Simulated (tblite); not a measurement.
# Run report: C4H5P, geometry relaxation (part 1 of 2)

- system: C4H5P, SMILES C=C(C)C#P
- method: GFN2-xTB geometry optimisation, gas phase (tblite 0.8.0)

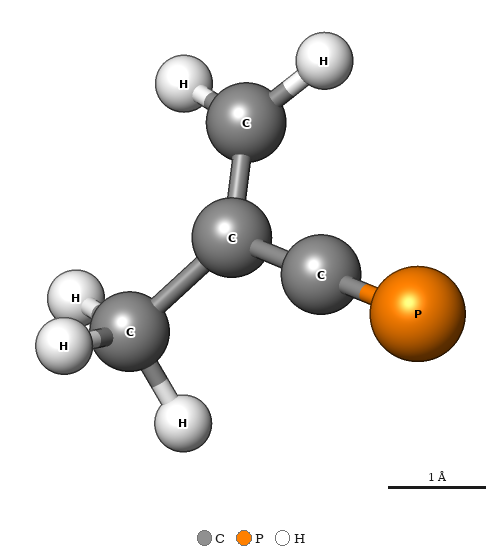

**Figure 1.** The input geometry (ball-and-stick view, seen at a tilt). Bond lengths as drawn: C–C 1.31 to 1.48 Å, C–H 1.09 to 1.13 Å and C–P 1.55 Å.

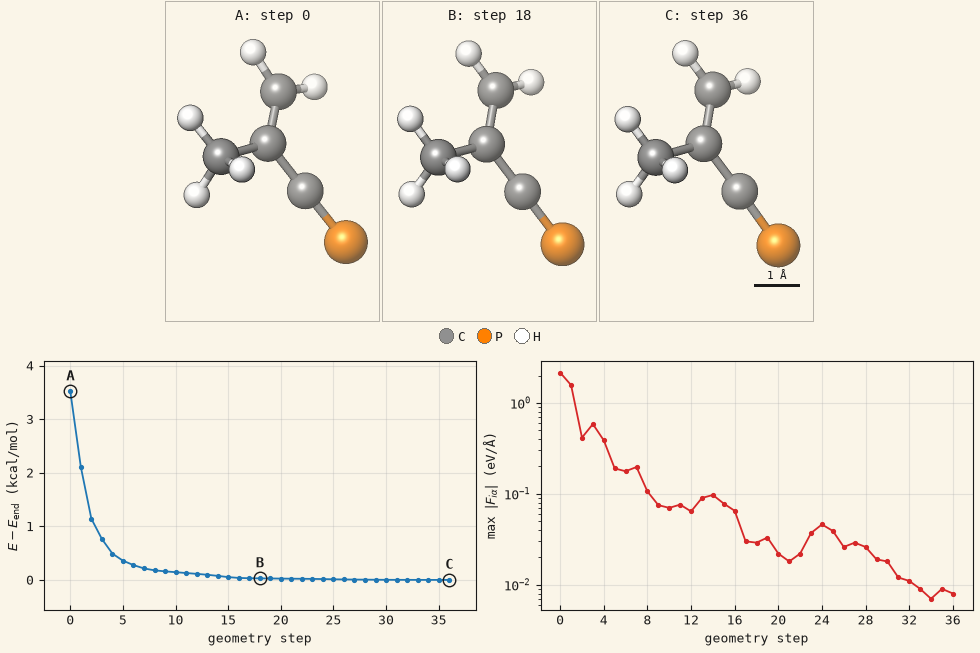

**Figure 2.** Frames of the relaxation (ball-and-stick view, seen at a tilt) above the curves, on which the letters mark them (steps are counted from 0).

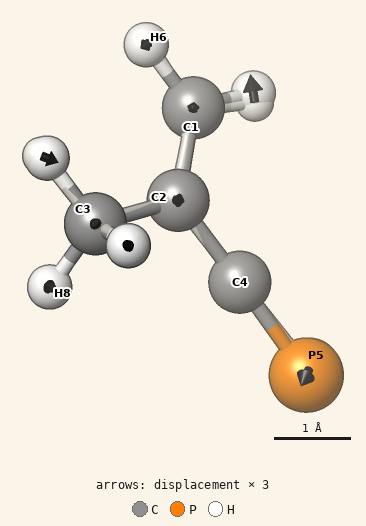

**Figure 3.** Start (faint) and end (solid) with the displacements as black arrows, magnified 3 times (ball-and-stick view, seen at a tilt). The two geometries are laid on each other by the best rigid fit. H7 moves most after the best rigid fit: 0.13 Å. Largest moves by element: H 0.13 Å, P 0.10 Å, C 0.05 Å. Distances before and after: C3–H10 1.128 → 1.087 Å, C1–C2 1.306 → 1.337 Å, C3–H8 1.120 → 1.089 Å, C2–C4 1.430 → 1.402 Å. Among the angles that change: C2–C3–H8 104.5° → 110.2°, C1–C2–C4 117.1° → 121.2°, H9–C3–H10 112.3° → 109.0°. Over 36 geometry steps the energy falls by 3.52 kcal/mol. Largest force component: 2.2 eV/Å at the start, 0.008 eV/Å at the end. (Atoms are counted from 1 in the order of the input.)

The input that produced these results follows, with the program's output.

### Input file
```
{"job": {"kind": "relax", "xc": "GFN2-xTB", "basis": "xTB"}, "charge": 0, "multiplicity": 1}
C     -0.141600     1.366300    -0.355600
C      0.144100     0.133400    -0.033800
C     -0.852700    -0.932800     0.232000
C      1.528400    -0.204200     0.088500
P      3.030700    -0.563600     0.224800
H     -1.161700     1.741500    -0.478200
H      0.671900     2.072900    -0.522200
H     -0.533200    -1.785400    -0.420000
H     -0.787200    -1.228100     1.297900
H     -1.889800    -0.595400    -0.056000
```

The first line tells a small driver script what to run in tblite; the rest is the geometry in Å.

Launched with:
```bash
OMP_NUM_THREADS=1 python <driver script> task.json out
```

### Output
```
step      E/eV     max force
  0    -368.32073    2.284
  1    -368.38182    1.657
  2    -368.42373    0.475
  3    -368.44013    0.612
  4    -368.45199    0.394
  5    -368.45768    0.206
  6    -368.46125    0.180
  7    -368.46396    0.198
  8    -368.46550    0.110
  9    -368.46633    0.078
 10    -368.46700    0.090
 11    -368.46768    0.093
 12    -368.46834    0.088
 13    -368.46907    0.107
 14    -368.46998    0.109
 15    -368.47097    0.113
 16    -368.47164    0.077
 17    -368.47190    0.034
 18    -368.47200    0.030
 19    -368.47208    0.033
 20    -368.47218    0.027
 21    -368.47226    0.027
 22    -368.47233    0.027
 23    -368.47243    0.038
 24    -368.47257    0.047
 25    -368.47275    0.044
 26    -368.47288    0.032
 27    -368.47297    0.031
 28    -368.47304    0.032
 29    -368.47311    0.026
 30    -368.47317    0.018
 31    -368.47320    0.014
 32    -368.47321    0.014
 33    -368.47323    0.012
 34    -368.47324    0.010
 35    -368.47325    0.010
 36    -368.47326    0.009
```

### Trajectory as extended XYZ (Å, eV, eV/Å), 37 frames, from step=0 to step=36
```
10
Properties=species:S:1:pos:R:3:forces:R:3 step=0 energy=-368.32073
C    -0.1416    1.3663   -0.3556   -0.4690   2.1550  -0.5940
C     0.1441    0.1334   -0.0338    1.2750  -1.0430   0.5170
C    -0.8527   -0.9328    0.2320   -0.3700  -0.6580  -0.4990
C     1.5284   -0.2042    0.0885   -1.1140   0.0020  -0.0090
P     3.0307   -0.5636    0.2248    0.3960  -0.1000   0.0300
H    -1.1617    1.7415   -0.4782    0.4910  -0.2090   0.0730
H     0.6719    2.0729   -0.5222   -0.4210  -0.0680  -0.0050
H    -0.5332   -1.7854   -0.4200   -0.6140   0.3410   0.6880
H    -0.7872   -1.2281    1.2979   -0.2760   0.0210  -0.6680
H    -1.8898   -0.5954   -0.0560    1.1020  -0.4410   0.4660
10
Properties=species:S:1:pos:R:3:forces:R:3 step=1 energy=-368.38182
C    -0.1483    1.3971   -0.3641    0.4210  -1.1760   0.3050
C     0.1623    0.1185   -0.0264   -0.4470   1.5680  -0.2950
C    -0.8580   -0.9422    0.2248    0.1440  -0.1570  -0.0920
C     1.5125   -0.2042    0.0884    1.0310  -0.4810   0.1840
P     3.0364   -0.5650    0.2253   -0.8530   0.1950  -0.0830
H    -1.1547    1.7386   -0.4771   -0.1570   0.0700  -0.0200
H     0.6658    2.0720   -0.5223   -0.0060   0.3970  -0.1060
H    -0.5420   -1.7805   -0.4102   -0.4680  -0.1020   0.3310
H    -0.7911   -1.2278    1.2884   -0.2790  -0.0610  -0.4970
H    -1.8740   -0.6017   -0.0493    0.6140  -0.2540   0.2720
10
Properties=species:S:1:pos:R:3:forces:R:3 step=2 energy=-368.42373
C    -0.1454    1.3920   -0.3629    0.1710  -0.3160   0.0840
C     0.1619    0.1314   -0.0277   -0.1340   0.4010  -0.0410
C    -0.8577   -0.9461    0.2222    0.4150   0.2320   0.0010
C     1.5195   -0.2092    0.0903   -0.2650  -0.1040   0.0580
P     3.0287   -0.5633    0.2245    0.1520  -0.0550   0.0100
H    -1.1546    1.7386   -0.4771   -0.0440   0.0200  -0.0070
H     0.6643    2.0759   -0.5234   -0.0480   0.3390  -0.0870
H    -0.5490   -1.7804   -0.4043   -0.3290  -0.2730   0.1380
H    -0.7950   -1.2284    1.2809   -0.2250  -0.0880  -0.3230
H    -1.8638   -0.6059   -0.0449    0.3060  -0.1560   0.1660
10
Properties=species:S:1:pos:R:3:forces:R:3 step=3 energy=-368.44013
C    -0.1420    1.3878   -0.3619   -0.1010   0.5850  -0.1490
C     0.1613    0.1415   -0.0281    0.0630  -0.4670   0.1420
C    -0.8503   -0.9440    0.2206    0.3320   0.2490  -0.0380
C     1.5149   -0.2128    0.0920    0.1910  -0.1380   0.0840
P     3.0299   -0.5640    0.2245   -0.2000   0.0140  -0.0170
H    -1.1547    1.7386   -0.4771    0.0720  -0.0330   0.0070
H     0.6623    2.0835   -0.5254   -0.1110   0.2310  -0.0570
H    -0.5584   -1.7850   -0.3988   -0.1970  -0.2900   0.0350
H    -0.8009   -1.2302    1.2713   -0.1310  -0.1050  -0.0810
H    -1.8531   -0.6108   -0.0396    0.0810  -0.0470   0.0730
10
Properties=species:S:1:pos:R:3:forces:R:3 step=4 energy=-368.45199
C    -0.1407    1.3932   -0.3633   -0.0310   0.3160  -0.0710
C     0.1617    0.1435   -0.0264    0.2880  -0.2250   0.0360
C    -0.8400   -0.9393    0.2184    0.0970   0.0300  -0.0570
C     1.5167   -0.2185    0.0949   -0.3870   0.0740   0.0170
P     3.0256   -0.5638    0.2240    0.3140  -0.1140   0.0300
H    -1.1536    1.7382   -0.4770    0.0110  -0.0070  -0.0040
H     0.6588    2.0932   -0.5280   -0.0840   0.2070  -0.0460
H    -0.5694   -1.7928   -0.3933   -0.0810  -0.2390  -0.0230
H    -0.8078   -1.2333    1.2620   -0.0320  -0.1120   0.1330
H    -1.8424   -0.6158   -0.0339   -0.0970   0.0690  -0.0160
10
Properties=species:S:1:pos:R:3:forces:R:3 step=5 energy=-368.45768
C    -0.1398    1.3976   -0.3642    0.0210   0.0980  -0.0110
C     0.1655    0.1443   -0.0259    0.1270  -0.0090  -0.0460
C    -0.8346   -0.9377    0.2164   -0.0450  -0.0870  -0.0070
C     1.5141   -0.2206    0.0967    0.0020   0.0200   0.0360
P     3.0268   -0.5651    0.2241    0.1000  -0.0700   0.0150
H    -1.1534    1.7381   -0.4771   -0.0110  -0.0020  -0.0080
H     0.6562    2.1009   -0.5299   -0.0700   0.1900  -0.0370
H    -0.5756   -1.7997   -0.3910   -0.0350  -0.1620  -0.0250
H    -0.8114   -1.2363    1.2600    0.0130  -0.0790   0.1270
H    -1.8390   -0.6169   -0.0316   -0.1030   0.1010  -0.0440
10
Properties=species:S:1:pos:R:3:forces:R:3 step=6 energy=-368.46125
C    -0.1385    1.4016   -0.3649    0.0460  -0.0610   0.0260
C     0.1696    0.1455   -0.0267   -0.0170   0.0860  -0.0770
C    -0.8317   -0.9382    0.2151   -0.1190  -0.1200   0.0190
C     1.5141   -0.2220    0.0988    0.1770   0.0050   0.0340
P     3.0284   -0.5670    0.2244    0.0120  -0.0530   0.0110
H    -1.1536    1.7380   -0.4773   -0.0120  -0.0060  -0.0080
H     0.6531    2.1100   -0.5319   -0.0650   0.1560  -0.0240
H    -0.5807   -1.8075   -0.3898   -0.0180  -0.0620   0.0000
H    -0.8136   -1.2399    1.2605    0.0380  -0.0360   0.0620
H    -1.8382   -0.6158   -0.0308   -0.0430   0.0900  -0.0430
10
Properties=species:S:1:pos:R:3:forces:R:3 step=7 energy=-368.46396
C    -0.1368    1.4048   -0.3652    0.0390  -0.1280   0.0350
C     0.1728    0.1467   -0.0285   -0.0790   0.0650  -0.0620
C    -0.8312   -0.9405    0.2145   -0.1070  -0.0780   0.0250
C     1.5163   -0.2228    0.1011    0.1970   0.0140   0.0170
P     3.0309   -0.5699    0.2250   -0.0240  -0.0460   0.0120
H    -1.1538    1.7377   -0.4776    0.0000  -0.0170  -0.0060
H     0.6491    2.1207   -0.5340   -0.0710   0.0970  -0.0050
H    -0.5853   -1.8152   -0.3888   -0.0140   0.0280   0.0250
H    -0.8148   -1.2435    1.2620    0.0470   0.0060  -0.0100
H    -1.8383   -0.6132   -0.0309    0.0120   0.0610  -0.0310
10
Properties=species:S:1:pos:R:3:forces:R:3 step=8 energy=-368.46550
C    -0.1355    1.4057   -0.3651    0.0130  -0.1050   0.0200
C     0.1741    0.1470   -0.0304   -0.0460  -0.0030  -0.0240
C    -0.8325   -0.9428    0.2145   -0.0440  -0.0040   0.0130
C     1.5196   -0.2225    0.1026    0.1060   0.0280  -0.0030
P     3.0333   -0.5730    0.2256   -0.0200  -0.0450   0.0150
H    -1.1537    1.7371   -0.4779    0.0130  -0.0310  -0.0020
H     0.6451    2.1290   -0.5354   -0.0770   0.0340   0.0120
H    -0.5884   -1.8197   -0.3879   -0.0180   0.0640   0.0310
H    -0.8146   -1.2457    1.2631    0.0390   0.0280  -0.0450
H    -1.8386   -0.6103   -0.0317    0.0340   0.0340  -0.0170
10
Properties=species:S:1:pos:R:3:forces:R:3 step=9 energy=-368.46633
C    -0.1348    1.4048   -0.3648   -0.0120  -0.0500   0.0010
C     0.1745    0.1463   -0.0316    0.0110  -0.0440   0.0050
C    -0.8340   -0.9439    0.2147    0.0150   0.0470  -0.0020
C     1.5222   -0.2215    0.1032    0.0160   0.0300  -0.0150
P     3.0347   -0.5755    0.2264   -0.0030  -0.0440   0.0180
H    -1.1533    1.7361   -0.4781    0.0120  -0.0420   0.0000
H     0.6416    2.1336   -0.5358   -0.0750  -0.0070   0.0220
H    -0.5900   -1.8208   -0.3870   -0.0200   0.0560   0.0200
H    -0.8136   -1.2463    1.2631    0.0260   0.0320  -0.0410
H    -1.8385   -0.6081   -0.0326    0.0300   0.0210  -0.0070
10
Properties=species:S:1:pos:R:3:forces:R:3 step=10 energy=-368.46700
C    -0.1345    1.4030   -0.3645   -0.0300   0.0060  -0.0140
C     0.1751    0.1449   -0.0325    0.0570  -0.0500   0.0210
C    -0.8349   -0.9439    0.2148    0.0550   0.0700  -0.0140
C     1.5246   -0.2201    0.1034   -0.0440   0.0200  -0.0200
P     3.0358   -0.5783    0.2273    0.0120  -0.0430   0.0190
H    -1.1529    1.7345   -0.4782   -0.0030  -0.0510   0.0020
H     0.6374    2.1368   -0.5356   -0.0580  -0.0320   0.0260
H    -0.5915   -1.8204   -0.3861   -0.0180   0.0310   0.0000
H    -0.8122   -1.2461    1.2625    0.0130   0.0300  -0.0200
H    -1.8380   -0.6058   -0.0335    0.0180   0.0190   0.0010
10
Properties=species:S:1:pos:R:3:forces:R:3 step=11 energy=-368.46768
C    -0.1347    1.4008   -0.3644   -0.0390   0.0460  -0.0230
C     0.1765    0.1434   -0.0332    0.0760  -0.0220   0.0230
C    -0.8350   -0.9428    0.2146    0.0670   0.0610  -0.0190
C     1.5269   -0.2185    0.1031   -0.0630  -0.0010  -0.0180
P     3.0366   -0.5820    0.2285    0.0190  -0.0390   0.0190
H    -1.1526    1.7319   -0.4783   -0.0310  -0.0580   0.0030
H     0.6322    2.1395   -0.5350   -0.0270  -0.0400   0.0250
H    -0.5934   -1.8193   -0.3851   -0.0110   0.0020  -0.0240
H    -0.8106   -1.2452    1.2614    0.0010   0.0280   0.0070
H    -1.8369   -0.6032   -0.0343    0.0080   0.0230   0.0070
10
Properties=species:S:1:pos:R:3:forces:R:3 step=12 energy=-368.46834
C    -0.1354    1.3988   -0.3646   -0.0370   0.0580  -0.0210
C     0.1789    0.1422   -0.0336    0.0590   0.0240   0.0120
C    -0.8339   -0.9407    0.2141    0.0510   0.0270  -0.0160
C     1.5290   -0.2172    0.1027   -0.0380  -0.0240  -0.0120
P     3.0372   -0.5864    0.2302    0.0160  -0.0340   0.0170
H    -1.1532    1.7280   -0.4783   -0.0640  -0.0610   0.0020
H     0.6263    2.1417   -0.5338    0.0110  -0.0290   0.0180
H    -0.5958   -1.8181   -0.3844    0.0000  -0.0170  -0.0420
H    -0.8089   -1.2437    1.2602   -0.0050   0.0270   0.0280
H    -1.8354   -0.6001   -0.0349    0.0070   0.0290   0.0130
10
Properties=species:S:1:pos:R:3:forces:R:3 step=13 energy=-368.46907
C    -0.1368    1.3974   -0.3651   -0.0260   0.0450  -0.0100
C     0.1823    0.1419   -0.0340    0.0140   0.0650  -0.0070
C    -0.8319   -0.9381    0.2133    0.0180  -0.0180  -0.0060
C     1.5313   -0.2164    0.1021    0.0100  -0.0430  -0.0030
P     3.0380   -0.5918    0.2323    0.0050  -0.0270   0.0150
H    -1.1551    1.7226   -0.4783   -0.0900  -0.0580   0.0010
H     0.6201    2.1439   -0.5323    0.0470  -0.0040   0.0080
H    -0.5985   -1.8171   -0.3844    0.0130  -0.0210  -0.0500
H    -0.8073   -1.2415    1.2592   -0.0070   0.0270   0.0350
H    -1.8333   -0.5961   -0.0353    0.0150   0.0340   0.0170
10
Properties=species:S:1:pos:R:3:forces:R:3 step=14 energy=-368.46998
C    -0.1391    1.3965   -0.3659   -0.0080   0.0170   0.0060
C     0.1868    0.1425   -0.0347   -0.0410   0.0880  -0.0270
C    -0.8288   -0.9351    0.2122   -0.0220  -0.0600   0.0070
C     1.5344   -0.2162    0.1012    0.0590  -0.0500   0.0060
P     3.0391   -0.5994    0.2352   -0.0140  -0.0190   0.0110
H    -1.1593    1.7145   -0.4784   -0.0970  -0.0490  -0.0010
H     0.6130    2.1468   -0.5302    0.0710   0.0270  -0.0060
H    -0.6017   -1.8162   -0.3852    0.0270  -0.0110  -0.0460
H    -0.8054   -1.2382    1.2585   -0.0040   0.0250   0.0300
H    -1.8301   -0.5904   -0.0353    0.0280   0.0340   0.0200
10
Properties=species:S:1:pos:R:3:forces:R:3 step=15 energy=-368.47097
C    -0.1421    1.3963   -0.3668    0.0100  -0.0110   0.0210
C     0.1917    0.1441   -0.0358   -0.0780   0.0730  -0.0380
C    -0.8255   -0.9324    0.2110   -0.0460  -0.0750   0.0160
C     1.5382   -0.2167    0.1003    0.0770  -0.0400   0.0120
P     3.0405   -0.6088    0.2390   -0.0340  -0.0120   0.0060
H    -1.1660    1.7040   -0.4784   -0.0700  -0.0330  -0.0020
H     0.6061    2.1505   -0.5279    0.0680   0.0490  -0.0190
H    -0.6049   -1.8154   -0.3872    0.0380   0.0070  -0.0300
H    -0.8032   -1.2339    1.2582    0.0020   0.0170   0.0130
H    -1.8260   -0.5831   -0.0350    0.0350   0.0250   0.0210
10
Properties=species:S:1:pos:R:3:forces:R:3 step=16 energy=-368.47164
C    -0.1444    1.3968   -0.3673    0.0180  -0.0160   0.0240
C     0.1942    0.1458   -0.0370   -0.0650   0.0280  -0.0310
C    -0.8236   -0.9315    0.2103   -0.0350  -0.0470   0.0140
C     1.5410   -0.2176    0.0996    0.0390  -0.0150   0.0090
P     3.0415   -0.6156    0.2418   -0.0390  -0.0090   0.0040
H    -1.1719    1.6959   -0.4784   -0.0220  -0.0180  -0.0010
H     0.6026    2.1535   -0.5265    0.0340   0.0450  -0.0230
H    -0.6062   -1.8146   -0.3894    0.0370   0.0180  -0.0120
H    -0.8016   -1.2304    1.2585    0.0060   0.0040  -0.0030
H    -1.8227   -0.5775   -0.0344    0.0260   0.0110   0.0190
```
